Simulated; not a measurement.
# The ZrSi2N4 monolayer between two gates

Aim: charge, voltage and capacitance of the ZrSi2N4 monolayer in a field-effect set-up.

Calculated with an electronic-structure code; plane-wave DFT, PBE-D3(BJ), built-in PAW.

## Step 1: Starting point

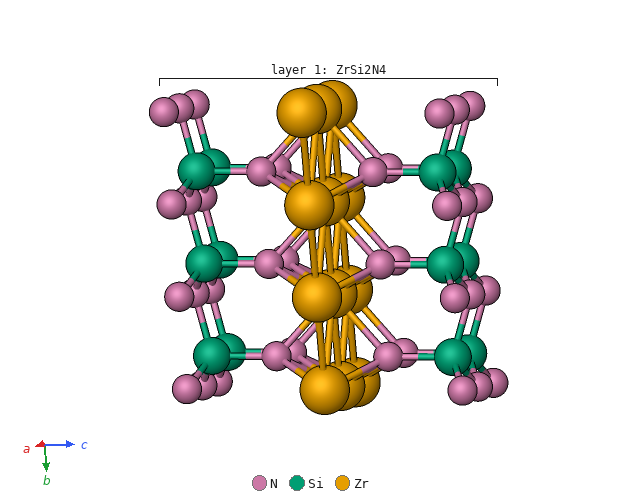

The cell as given, from the side, with the c axis across the page (nitrogen pink, silicon teal, zirconium orange). 2×3×1 cells are drawn. Bonds to atoms that aren't drawn are left out. Some periodic images of atoms are drawn too.

The cell holds 7 atoms: 4 N, 2 Si and 1 Zr. Cell: a = 2.920 Å, b = 2.920 Å, c = 45.964 Å, α = 90.0°, β = 90.0°, γ = 120.0°. Vacuum lies along c.

Coordinates:

```xyz
7
Lattice="2.9200 0.0000 0.0000 -1.4600 2.5288 0.0000 0.0000 0.0000 45.9642" Properties=species:S:1:pos:R:3
N     0.0000    0.0000   19.2500
Si    0.0000    1.6859   19.7194
N     0.0000    1.6859   21.4694
Zr    0.0000    0.0000   22.9821
N     0.0000    1.6859   24.4947
Si    0.0000    1.6859   26.2447
N     0.0000    0.0000   26.7142
```

## Step 2: Relaxing the slab

The starting cell is a guess, so the in-plane lattice and the atoms are relaxed first, with the slab cut off from its images along the normal.

Input file input.yaml:

```yaml
crystal:
  lattice:
    - [2.92, 0.0, 0.0]
    - [-1.46, 2.5287941791, 0.0]
    - [0.0, 0.0, 45.9641524286]
  atoms:
    - { symbol: "N", position: [0.0, 0.0, 0.4188046332] }
    - { symbol: Si, position: [0.3333333333, 0.6666666667, 0.4290176418] }
    - { symbol: "N", position: [0.3333333333, 0.6666666667, 0.4670907903] }
    - { symbol: Zr, position: [0.0, 0.0, 0.5] }
    - { symbol: "N", position: [0.3333333333, 0.6666666667, 0.5329092097] }
    - { symbol: Si, position: [0.3333333333, 0.6666666667, 0.5709823582] }
    - { symbol: "N", position: [0.0, 0.0, 0.5811953668] }
  periodic: [true, true, false]
kpoints:
  mp_grid: { grid: [12, 12, 1] }
hamiltonian:
  xc: pbe
  dispersion: d3bj
scf:
  occupations: { method: fermi_dirac, width: 0.05 }
  convergence: { dr2_threshold: 1.0e-09 }
relax:
  f_tol: 0.004
  max_steps: 90
  cell: {}
output:
  write_potential: true
  write_density: true
  volumetric_format: npy
```

The run is started by

```
$ dft run input.yaml --threads 8 --pin off --max-ram 16384MiB --backend cpu --events-out ev --progress --plain --runs-dir out
```

Numbers of over 12 decimals in the logs are rounded to 6 here.

Log:

```text
Warning: relax.cell: scf.convergence.dr2_threshold = 1e-9 eV is looser than the 2.2951074002e-10 eV advised for a relaxation that steers and ends on the stress (1e-10 eV for each atom of the cell: 7, times the square of relax.cell.stress_2d_tol = 0.05 N/m over 17.5 Å (the atoms' height at the walk's start and 5 Å past either face), 2.863e-2 GPa, over a crystal's default 0.05). What an SCF threshold leaves in a stress goes as its square root, and in the free energy as the threshold itself, and one threshold admits the most on a small cell: [figures from the program's tests cut] Set scf.convergence.dr2_threshold to 2.2951074002e-10 eV or tighter. [rest of the remark cut]
Engine: dft, x86_64-unknown-linux-gnu
Pseudopotentials: kind: paw
Pseudopotential: N, paw, valence charge 5, recommended cutoff 420 eV (normal), N.paw
Pseudopotential: Si, paw, valence charge 4, recommended cutoff 420 eV (normal), Si.paw
Pseudopotential: Zr, paw, valence charge 12, recommended cutoff 420 eV (normal), Zr.paw
Functional definition: PBE
  parameter kappa = 0.804
  parameter beta = 0.066725
  exchange = pbe_x(kappa = kappa, mu = beta*pi^2/3)
  correlation = pbe_c(beta = beta)
Crystal: 7 atoms, lattice volume = 339.403 Å³
Basis set: ecut = 420 eV, 6573 PW (Γ), exchange–correlation on 40×40×640 points (8 copies of the dense FFT grid, shifted against one another)
Bands: 27, of which v1, the nominal top of the filled ones, is band 20 counted from 1 (19 counted from 0)
Symmetry: 12 space group operations
Space group: P-6m2 (ITA 187), of the structure as read, at distance tolerance 7.0e-5 Å
k-points: 19 of 144 (time reversal used)
Non-local potential: N, projectors of the file, l = 0: 2, l = 1: 2, l = 2: 1
Non-local potential: Si, projectors of the file, l = 0: 2, l = 1: 2, l = 2: 2
Non-local potential: Zr, projectors of the file, l = 0: 3, l = 1: 2, l = 2: 2, l = 3: 2
PAW form: soft (Blöchl's): semilocal exchange-correlation on the pseudo side does not see the compensation charge
PAW one-centre angular grid: N, 110 points (default); XC on 64 Gauss nodes
PAW one-centre angular grid: Si, 110 points (default); XC on 64 Gauss nodes
PAW one-centre angular grid: Zr, 590 points (default); XC on 64 Gauss nodes
Initial density: superposition of atomic densities (neutral atoms: chi_scale 0, normalization atom), corrected by the library's trained network
Initial wavefunctions: pseudopotential atomic-orbital guess
Functional: x = pbe(κ = 0.804, μ = 0.219515), c = pbe(β = 0.066725)
SCF iter   1: F=—  HF=-6998.461380 eV  |F-HF|=—  |Δ(HF+E_count)|=         —  Δρ=5.66e-3  dr2=1.16e-1  ethr=1.77e-3  ⟨swp⟩=12.8  Hψ=4410  notcnv=0  defer=7
preconditioner: auto → LDOS  [insulator: Δε(μ)=0.227 eV  Ē_g=11.352 eV  σ=0.050 eV  W_gap=0.81  n_scr=26 (ndim 8)  ℏωp=11.4 eV  f_vac=0.759  D(μ)=0.28/eV (n_scr^D=4)  ε∞_Penn≈2.0  β→1.0]
SCF iter   2: F=—  HF=-6998.525734 eV  |F-HF|=—  |Δ(HF+E_count)|=   6.44e-2  Δρ=1.03e-2  dr2=6.05e-1  ethr=2.91e-4  ⟨swp⟩=4.8  Hψ=1478  notcnv=0  defer=33  recentre
SCF iter   3: F=—  HF=-6998.453091 eV  |F-HF|=—  |Δ(HF+E_count)|=   7.26e-2  Δρ=2.78e-3  dr2=3.14e-2  ethr=2.91e-4  ⟨swp⟩=3.9  Hψ=949  notcnv=0  defer=33
SCF iter   4: F=—  HF=-6998.452225 eV  |F-HF|=—  |Δ(HF+E_count)|=   8.66e-4  Δρ=5.28e-4  dr2=2.91e-3  ethr=7.84e-5  ⟨swp⟩=3.2  Hψ=1065  notcnv=0  defer=33
SCF iter   5: F=—  HF=-6998.452125 eV  |F-HF|=—  |Δ(HF+E_count)|=   9.97e-5  Δρ=2.25e-4  dr2=1.66e-4  ethr=7.26e-6  ⟨swp⟩=3.5  Hψ=1104  notcnv=0  defer=33
SCF iter   6: F=—  HF=-6998.452212 eV  |F-HF|=—  |Δ(HF+E_count)|=   8.69e-5  Δρ=8.59e-5  dr2=2.03e-5  ethr=4.15e-7  ⟨swp⟩=3.4  Hψ=1152  notcnv=0  defer=33
SCF iter   7: F=—  HF=-6998.452089 eV  |F-HF|=—  |Δ(HF+E_count)|=   1.23e-4  Δρ=3.25e-5  dr2=5.21e-6  ethr=5.07e-8  ⟨swp⟩=3.1  Hψ=1082  notcnv=0  defer=33
SCF iter   8: F=—  HF=-6998.452087 eV  |F-HF|=—  |Δ(HF+E_count)|=   2.57e-6  Δρ=8.50e-6  dr2=2.10e-7  ethr=1.30e-8  ⟨swp⟩=3.3  Hψ=929  notcnv=0  defer=33
SCF iter   9: F=—  HF=-6998.452143 eV  |F-HF|=—  |Δ(HF+E_count)|=   5.63e-5  Δρ=2.15e-6  dr2=1.22e-8  ethr=5.25e-10  ⟨swp⟩=3.8  Hψ=1274  notcnv=0  defer=33
SCF iter  10: F=—  HF=-6998.452143 eV  |F-HF|=—  |Δ(HF+E_count)|=   1.58e-8  Δρ=7.80e-7  dr2=1.68e-9  ethr=3.04e-11  ⟨swp⟩=3.6  Hψ=1174  notcnv=0  defer=33
SCF iter  11: F=-6998.452143 eV  HF=-6998.452143 eV  |F-HF|=1.16e-9  |Δ(HF+E_count)|=   4.45e-8  Δρ=2.49e-7  dr2=2.02e-10  ethr=2.50e-12  ⟨swp⟩=12.8  Hψ=4410  notcnv=0
SCF 1 converged in 11 iterations: F = -6998.452143 eV  dr2 = 2.02e-10
  greatest PAW one-centre occupation: 0.996 electrons in one spin orbital (limit 2), on the Zr atom at site 3 (counted from 0), in its partial waves of l = 0
relax step   1: F+E_penalty+E_count = -6998.45214305 eV  Δ(F+E_penalty+E_count) = +0.000e0 eV  max|allowed force component| = 3.462e0 eV/Å  Δτ_max = 0.0000 Å  P = +16.971 N/m  Ω = 339.403 Å³  fix = [c, alpha, beta]  reactions: c +0.000 N/m  (11 SCF iters, accepted)
Crystal: 7 atoms, lattice volume = 348.194 Å³
Basis set: ecut = 420 eV, 6681 PW (Γ), exchange–correlation on 40×40×640 points (8 copies of the dense FFT grid, shifted against one another)
Initial density: handed on by an earlier stage of this run
Initial wavefunctions: those handed on with the density
SCF iter   1: F=—  HF=-6999.936719 eV  |F-HF|=—  |Δ(HF+E_count)|=         —  Δρ=1.71e-2  dr2=1.31e0  ethr=3.10e-3  ⟨swp⟩=14.7  Hψ=3727  notcnv=0  defer=4
preconditioner: auto → Resta (q_TF=auto, 1.902 Å⁻¹)  ε∞=1.9  [insulator: Δε(μ)=0.895 eV  Ē_g=11.683 eV  σ=0.050 eV  W_gap=1.00  n_scr=26 (ndim 8)  ℏωp=11.3 eV  f_vac=0.772  D(μ)=0.00/eV (n_scr^D=0)  ε∞_Penn≈1.9  vacuum switching on, ρ_ref=9.9e-3 e/Å³]
SCF iter   2: F=—  HF=-6999.704406 eV  |F-HF|=—  |Δ(HF+E_count)|=   2.32e-1  Δρ=7.40e-3  dr2=3.71e-1  ethr=3.10e-3  ⟨swp⟩=4.9  Hψ=1280  notcnv=0  defer=24
SCF iter   3: F=—  HF=-6999.655420 eV  |F-HF|=—  |Δ(HF+E_count)|=   4.90e-2  Δρ=5.08e-3  dr2=8.06e-2  ethr=9.27e-4  ⟨swp⟩=5.5  Hψ=1368  notcnv=0  defer=25
SCF iter   4: F=—  HF=-6999.649146 eV  |F-HF|=—  |Δ(HF+E_count)|=   6.27e-3  Δρ=2.78e-3  dr2=1.98e-2  ethr=2.01e-4  ⟨swp⟩=4.2  Hψ=1207  notcnv=0  defer=25
SCF iter   5: F=—  HF=-6999.646572 eV  |F-HF|=—  |Δ(HF+E_count)|=   2.57e-3  Δρ=7.83e-4  dr2=1.35e-3  ethr=4.94e-5  ⟨swp⟩=3.1  Hψ=1116  notcnv=0  defer=25
SCF iter   6: F=—  HF=-6999.646785 eV  |F-HF|=—  |Δ(HF+E_count)|=   2.13e-4  Δρ=2.40e-4  dr2=1.49e-4  ethr=3.37e-6  ⟨swp⟩=3.4  Hψ=1161  notcnv=0  defer=25
SCF iter   7: F=—  HF=-6999.646813 eV  |F-HF|=—  |Δ(HF+E_count)|=   2.81e-5  Δρ=5.69e-5  dr2=6.37e-6  ethr=3.73e-7  ⟨swp⟩=3.2  Hψ=1057  notcnv=0  defer=25
[...]
relax step   5: F+E_penalty+E_count = -6999.84258942 eV  Δ(F+E_penalty+E_count) = -1.483e-3 eV  max|allowed force component| = 1.321e-2 eV/Å  Δτ_max = 0.0051 Å  P = -0.032 N/m  Ω = 364.711 Å³  energy of the carried Pulay correction = -1.566e-2 eV  fix = [c, alpha, beta]  reactions: c +0.000 N/m  (8 SCF iters, accepted)
relax step   6: F+E_penalty+E_count = -6999.84262583 eV  Δ(F+E_penalty+E_count) = -3.641e-5 eV  max|allowed force component| = 1.413e-4 eV/Å  Δτ_max = 0.0003 Å  P = -0.002 N/m  Ω = 364.663 Å³  energy of the carried Pulay correction = -1.563e-2 eV  fix = [c, alpha, beta]  reactions: c +0.000 N/m  (6 SCF iters, accepted)
relax step   7: F+E_penalty+E_count = -6999.86775989 eV  Δ(F+E_penalty+E_count) = -2.513e-2 eV  max|allowed force component| = 1.740e-3 eV/Å  Δτ_max = 0.0000 Å  P = +0.589 N/m  Ω = 364.663 Å³  fix = [c, alpha, beta]  reactions: c +0.000 N/m  stress off target by 5.89e-1 N/m on what of the cell is left free  SCF on the basis re-selected at this cell (its energy is not comparable with the rows above)  (7 SCF iters)
relax step   8: F+E_penalty+E_count = -6999.86761842 eV  Δ(F+E_penalty+E_count) = +1.415e-4 eV  max|allowed force component| = 2.457e-3 eV/Å  Δτ_max = 0.0020 Å  P = +0.046 N/m  Ω = 365.386 Å³  energy of the carried Pulay correction = -4.532e-4 eV  fix = [c, alpha, beta]  reactions: c +0.000 N/m  (8 SCF iters, accepted)
relax step   9: F+E_penalty+E_count = -6999.86808258 eV  Δ(F+E_penalty+E_count) = -4.642e-4 eV  max|allowed force component| = 2.463e-3 eV/Å  Δτ_max = 0.0000 Å  P = +0.050 N/m  Ω = 365.386 Å³  fix = [c, alpha, beta]  reactions: c +0.000 N/m  stress off target by 5.02e-2 N/m on what of the cell is left free  SCF on the basis re-selected at this cell (its energy is not comparable with the rows above)  (5 SCF iters)
relax step  10: F+E_penalty+E_count = -6999.86804515 eV  Δ(F+E_penalty+E_count) = +3.743e-5 eV  max|allowed force component| = 1.670e-5 eV/Å  Δτ_max = 0.0001 Å  P = +0.001 N/m  Ω = 365.451 Å³  energy of the carried Pulay correction = -3.994e-5 eV  fix = [c, alpha, beta]  reactions: c +0.000 N/m  (5 SCF iters, accepted)
iter 1 solved again at ethr=3.63e-7 eV; its pass at ethr=3.10e-3 eV (dr2=1.45e-4 eV) is discarded
SCF iter   1: F=—  HF=-6999.867881 eV  |F-HF|=—  |Δ(HF+E_count)|=         —  Δρ=2.51e-6  dr2=1.19e-8  ethr=3.63e-7  ⟨swp⟩=6.6  Hψ=7189  notcnv=0
eigensolver tolerance schedule: the retry pair's looser diagonalisation over-reported the residual by 12246.94 of it (diagonalisation noise at an unbounded share of the residual, at the tolerance the schedule requests for it); recorded, not acted on — ethr = c·dr2/N_el stays at c = 1.0e-1
preconditioner: auto → Resta (q_TF=auto, 1.887 Å⁻¹)  ε∞=1.9  [insulator: Δε(μ)=1.291 eV  Ē_g=11.603 eV  σ=0.050 eV  W_gap=1.00  n_scr=26 (ndim 8)  ℏωp=11.0 eV  f_vac=0.770  D(μ)=0.00/eV (n_scr^D=0)  ε∞_Penn≈1.9  vacuum switching on, ρ_ref=9.8e-3 e/Å³]
SCF iter   2: F=—  HF=-6999.868089 eV  |F-HF|=—  |Δ(HF+E_count)|=   2.09e-4  Δρ=1.59e-6  dr2=8.76e-9  ethr=2.96e-11  ⟨swp⟩=6.5  Hψ=2225  notcnv=0
SCF iter   3: F=—  HF=-6999.868089 eV  |F-HF|=—  |Δ(HF+E_count)|=   1.47e-9  Δρ=8.53e-7  dr2=1.26e-9  ethr=2.19e-11  ⟨swp⟩=2.9  Hψ=809  notcnv=0
SCF iter   4: F=-6999.868089 eV  HF=-6999.868089 eV  |F-HF|=1.14e-10  |Δ(HF+E_count)|=  9.09e-13  Δρ=6.09e-7  dr2=6.33e-10  ethr=2.50e-12  ⟨swp⟩=19.4  Hψ=5064  notcnv=0
SCF 11 converged in 4 iterations: F = -6999.868089 eV  dr2 = 6.33e-10
relax step  11: F+E_penalty+E_count = -6999.86808945 eV  Δ(F+E_penalty+E_count) = -4.430e-5 eV  max|allowed force component| = 5.098e-5 eV/Å  Δτ_max = 0.0000 Å  P = +0.001 N/m  Ω = 365.451 Å³  fix = [c, alpha, beta]  reactions: c +0.000 N/m  stress off target by 1.00e-3 N/m on what of the cell is left free  SCF on the basis re-selected at this cell (its energy is not comparable with the rows above)  (4 SCF iters)
basis re-selected at this cell: Δ(F+E_penalty+E_count) = -4.430e-5 eV, ΔP = +0.000 N/m vs the last step (what re-selecting the basis moved, of the pressure what is left beyond the Pulay correction that the steps carried, after the strain that the cell walked since its last selection, with what the two solves' SCF thresholds leave and, on support functions, any second-order correction that the steps lacked; it is no m [...]
WARN: The output density's exchange-correlation potential varies sharply where the density is thin. Do not read a vacuum level from v_tot or v_xc, or from such a field of the output density. On a cell that repeats whose density bears no net charge and no dipole along the vacuum's axis use v_es (v_loc + v_h of the components); under efield.dipole_correction with no amplitude use v_es + v_field, which holds any externa [...]
SCF converged after 4 iterations
Free energy (F): -6999.868089 eV
Harris-Foulkes:  -6999.868089 eV  (|F-HF|=1.14e-10)
Internal energy: -6999.868089 eV  (E = F + TS)
E sigma→0 (E₀):  -6999.868089 eV
Entropy (-TS):   -0.000001 eV (-0.000 meV/atom)
Fermi energy:    -5.618454 eV
--- Per-component energies (eV) ---
  E_band       = -706.261669
  E_kinetic    = 959.077733
  E_local      = -161844.066350  (includes V_loc(G=0)·N_el)
  E_nonlocal   = 306.081655
  E_hartree    = 80316.511182
  E_xc         = -518.876725
  E_vxc        = -598.734168  (∫ρ·V_xc dr)
  E_paw        = -4488.644579  (= ΣΔE_a)
  E_vpaw       = -161.642513  (= ΣTr[D̂ρ^β])
  E_aug_tail   = 0.000429  (compensation charges beyond the density's cutoff)
  E_ewald      = 78271.779866
  E_disp       = -1.731301  (pairwise vdW)
  E_smearing   = -0.000001  (= −TS)
  E_closure    = 0.000000  (closes the sum)
  Σ components = -6999.868089   (vs F -6999.868089, Δ=0.00e0)
--- Forces (eV/Å), atoms counted from 1 ---
  atom   1  N     -0.00000000     0.00000000     0.00001042
  atom   2  Si     0.00000000     0.00000000     0.00001942
  atom   3  N     -0.00000000    -0.00000000    -0.00005098
  atom   4  Zr     0.00000000    -0.00000000     0.00000000
  atom   5  N     -0.00000000    -0.00000000     0.00005098
  atom   6  Si     0.00000000     0.00000000    -0.00001942
  atom   7  N      0.00000000    -0.00000000    -0.00001042
  max |Σ_I F_I| component: 1.48e-16 eV/Å
--- 2D stress c σ (N/m, compression-positive) ---
        0.001002       0.000000       0.000000
        0.000000       0.001002       0.000000
        0.000000       0.000000       0.000000
  P = ½ c Tr σ = 0.0010 N/m
--- Band table (eV; the first three rows and the last of 19) ---
  k-point 0: bands = [... 16 lower, -8.4557, -7.2998, -7.2813, -7.2813, -4.1071, -2.2309, -1.9791, -1.3085, ... 3 higher]
  k-point 1: bands = [... 16 lower, -8.3394, -7.4717, -7.3907, -7.1143, -4.0613, -2.2157, -1.9966, -1.2654, ... 3 higher]
  k-point 2: bands = [... 16 lower, -8.0209, -7.6726, -7.6694, -7.1285, -4.3550, -2.0869, -1.6614, -1.1271, ... 3 higher]
  k-point 18: bands = [... 16 lower, -8.9584, -8.6657, -6.9490, -6.1970, -4.3583, -1.5370, -0.8491, 0.4125, ... 3 higher]
  the weakly bound empty levels are not read free of the cell's end (no_gap_told)
--- Relaxed structure (8 steps of the walk, 8 accepted, 3 SCFs on fresh bases) ---
  F+E_penalty+E_count = -6999.86808945 eV   max|allowed force component| = 5.098e-5 eV/Å   (the final SCF, on the basis selected at the relaxed cell)
  cell:  # Å, volume = 365.4505 Å³
    - [3.029977, 0, 0.0]
    - [-1.514989, 2.624037, 0.0]
    - [0.0, 0.0, 45.9641524286]
  atoms:
    - { symbol: N, position: [1.0573552618555e-17, -5.135725556199063e-17, 0.424357] }
    - { symbol: Si, position: [0.333333, 0.666667, 0.434753] }
    - { symbol: N, position: [0.333333, 0.666667, 0.472543] }
    - { symbol: Zr, position: [1.0573552618555e-17, -5.135725556199063e-17, 0.5] }
    - { symbol: N, position: [0.333333, 0.666667, 0.527457] }
    - { symbol: Si, position: [0.333333, 0.666667, 0.565247] }
    - { symbol: N, position: [1.0573552618555e-17, -5.135725556199063e-17, 0.575643] }
```

The job ended after 28 s (8 threads of AMD EPYC 7B13 (Zen 3), shared host; peak memory 1.1 GiB).

The steps of the relaxation:

| step | energy less that of the first step (eV) | largest force component (eV/Å) | volume (Å³) |
| --- | --- | --- | --- |
| 1 | 0.0000 | 3.4622 | 339.40 |
| 2 | -1.1945 | 0.8549 | 348.19 |
| 3 | -1.3735 | 0.6773 | 362.06 |
| 4 | -1.3890 | 0.2122 | 364.66 |
| 5 | -1.3904 | 0.0132 | 364.71 |
| 6 | -1.3905 | 0.0001 | 364.66 |
| 7* | -1.4156 | 0.0017 | 364.66 |
| 8 | -1.4155 | 0.0025 | 365.39 |
| 9* | -1.4159 | 0.0025 | 365.39 |
| 10 | -1.4159 | 0.0000 | 365.45 |
| 11* | -1.4159 | 0.0001 | 365.45 |

Relaxation steps marked * repeat the geometry before them on a plane-wave basis chosen anew for their cell, so energy and pressure can jump there.

Forces are held to the 12 operations that the run works with; a distortion that breaks them can't arise in this run.

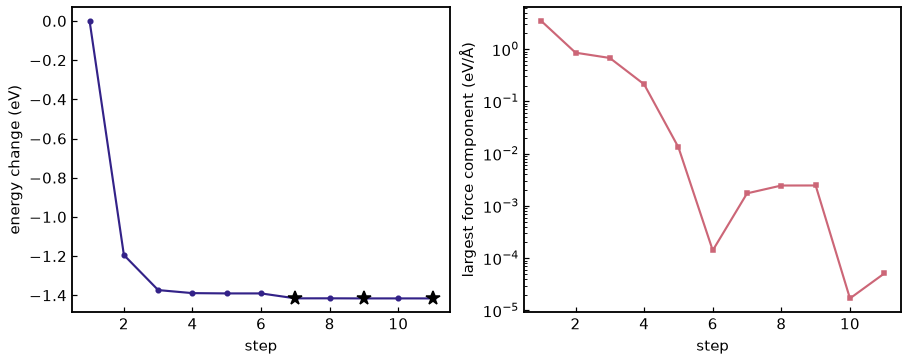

Energy and largest force along the relaxation. Stars mark steps on a basis chosen anew.

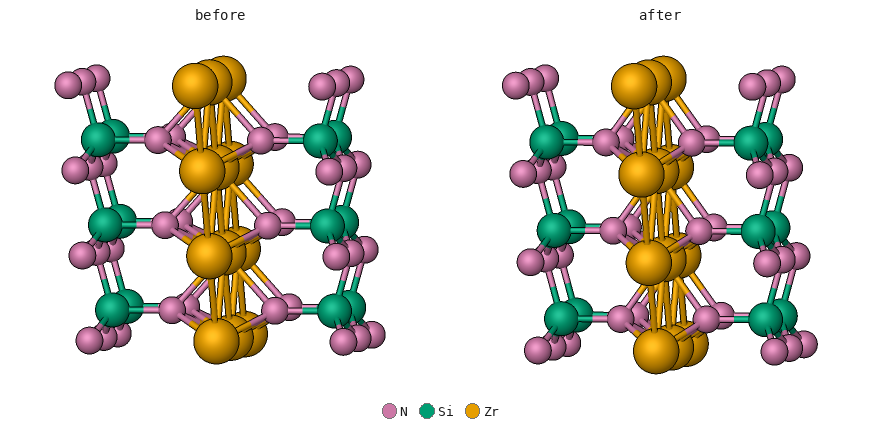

Before and after, at one scale. Bonds to atoms that aren't drawn are left out.

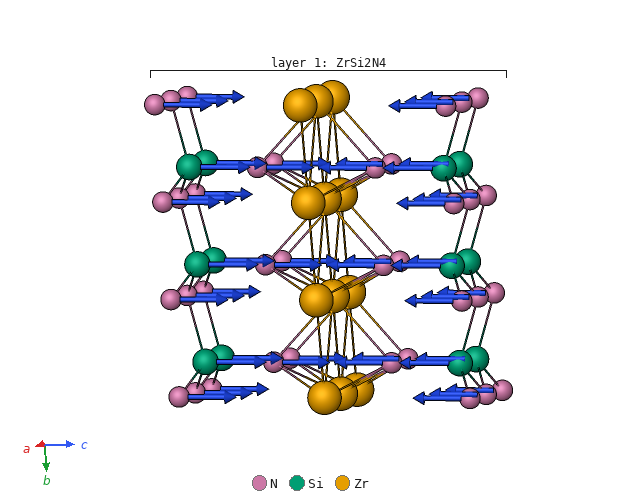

Displacements in the relaxation, exaggerated, measured against the changing cell; the longest in the cell stands for 0.26 Å. Bonds to atoms that aren't drawn are left out. 2×3×1 cells are drawn. Some periodic images of atoms are drawn too.

| cell as run | before | after | change |
| --- | --- | --- | --- |
| a (Å) | 2.920 | 3.030 | +3.8 % |
| b (Å) | 2.920 | 3.030 | +3.8 % |

The atoms that moved most (Å, along periodic axes as changes of fractional coordinates times the final cell, across vacuum about the mean position):

| atom | dx | dy | dz | length |
| --- | --- | --- | --- | --- |
| Si6 | 0.000 | 0.000 | -0.264 | 0.264 |
| Si2 | 0.000 | 0.000 | 0.264 | 0.264 |
| N1 | 0.000 | 0.000 | 0.255 | 0.255 |
| N7 | 0.000 | 0.000 | -0.255 | 0.255 |
| N5 | 0.000 | 0.000 | -0.251 | 0.251 |
| N3 | 0.000 | 0.000 | 0.251 | 0.251 |

The relaxed structure:

```cif
data_structure
_symmetry_space_group_name_H-M 'P 1'
_symmetry_Int_Tables_number 1
_cell_length_a 3.0300
_cell_length_b 3.0300
_cell_length_c 45.9642
_cell_angle_alpha 90.000
_cell_angle_beta 90.000
_cell_angle_gamma 120.000
_cell_volume 365.45
loop_
_atom_site_label
_atom_site_type_symbol
_atom_site_fract_x
_atom_site_fract_y
_atom_site_fract_z
_atom_site_occupancy
N1 N 0.00000 0.00000 0.42436 1
Si2 Si 0.33333 0.66667 0.43475 1
N3 N 0.33333 0.66667 0.47254 1
Zr4 Zr 0.00000 0.00000 0.50000 1
N5 N 0.33333 0.66667 0.52746 1
Si6 Si 0.33333 0.66667 0.56525 1
N7 N 0.00000 0.00000 0.57564 1
```

The lattice constant a goes from 2.920 to 3.030 Å.

(Continued in part 2 of 4.)

[Logs are printed without paths, hosts, clocks, repeated set-up lines and the standing remarks that a program may print on its own settings, such as how far it seeks lower states.]

[Hosts, paths, dates, database ids (printed as entryN), source tags and the programs' standing remarks are cut or masked in the printed files.]

[Maps of the electrostatic potential energy from the program leave out the sawtooth potential of an applied field or a dipole correction, so their vacuum need not be flat; planar profiles and work functions include it.]
